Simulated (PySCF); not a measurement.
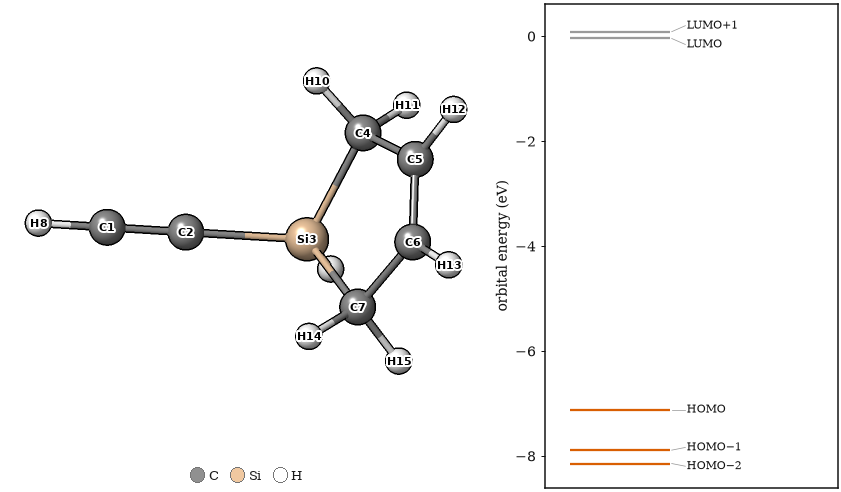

C₆H₈Si, SMILES C#C[SiH]1CC=CC1. Kohn-Sham orbital energies near the frontier, PBE0/def2-SVPD in PySCF 2.14.0, at a GFN2-xTB geometry (no frequency check), isolated molecule; empty levels in grey, levels within 0.03 eV side by side.

### Where do the frontier orbitals lie?

HOMO at −7.12 eV, LUMO at −0.04 eV, 7.07 eV apart.

### List the levels with the atoms that carry most of them (a dash for levels above zero or within 0.03 eV of another, where shares mean little).

| orbital | energy (eV) | Löwdin shares |
| --- | --- | --- |
| LUMO+1 | 0.09 | – |
| LUMO | −0.04 | C1 27 %, C2 26 %, Si3 20 % |
| HOMO | −7.12 | C5/C6 33 % each, C7/C4 8 % each |
| HOMO−1 | −7.89 | C1 25 %, C2 24 %, C7/C4 13 % each |
| HOMO−2 | −8.14 | C1 37 %, C2 37 %, Si3 8 % |

Known limits of this run: the tight-binding geometry is rougher than a DFT one and adds to the error; empty levels above zero depend strongly on the basis.

Cost: the TDDFT PBE0/def2-SVPD run behind this (15 atoms in its input) took 48 s of wall time on one thread of Arm Neoverse N1, with a peak memory of 0.81 GiB. The host was shared with other jobs, which can slow a run.
